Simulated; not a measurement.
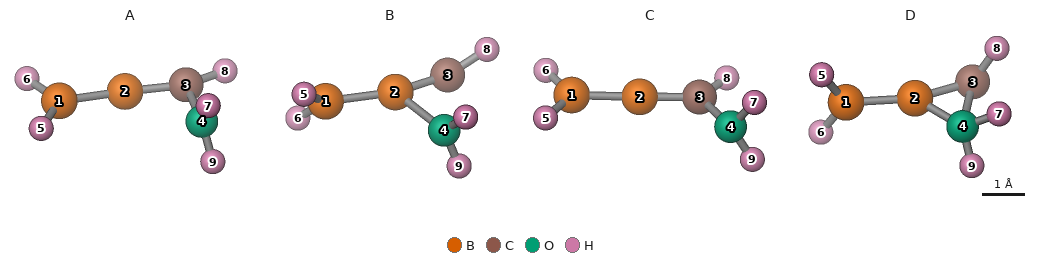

4 geometries from one relaxation of CH$_{5}$B$_{2}$O (charge +1), in shuffled order. A ball-and-stick model, seen face on.



Method: RKS PBE-D4/def2-SVP. (force threshold 0.03 eV/Å; at most 250 steps)

Put them in the order of the run, from the start to the converged end.

D, B, A, C. They are steps 0, 5, 10, 18, at +86.4 kcal/mol, +31.0 kcal/mol, +10.1 kcal/mol relative to the last. The energy falls by 86.4 kcal/mol in 17 accepted moves (18 points after the start). The largest force component goes from 6.3 to 0.014 eV/Å. The line search rejected the trial step at point 14 of the run, counted from 0. H6 moves most after the best rigid fit: 1.54 Å. Largest moves by element: H 1.54 Å, O 0.73 Å, C 0.58 Å, B 0.40 Å. Some distances before and after: B2–O4 1.457 → 2.484 Å, B2–C3 1.515 → 1.433 Å, C3–O4 1.544 → 1.472 Å, B1–B2 1.654 → 1.627 Å. Bonds break, among them: B2–O4 (1.46 → 2.48 Å). Bond angles that change, for instance: B2–C3–O4 56.9° → 117.5°, C3–O4–H7 82.2° → 114.8°, B1–B2–C3 160.4° → 177.7°.

The run behind this (9 atoms in its input) took 15 s (wall time) on 2 threads of Intel Xeon 6975P-C. The command was `dft run in.yaml --threads 2 --pin off --events-out ev --progress --plain --max-ram 4352MiB`. The host was shared, so the time is rough. The program was a development build.
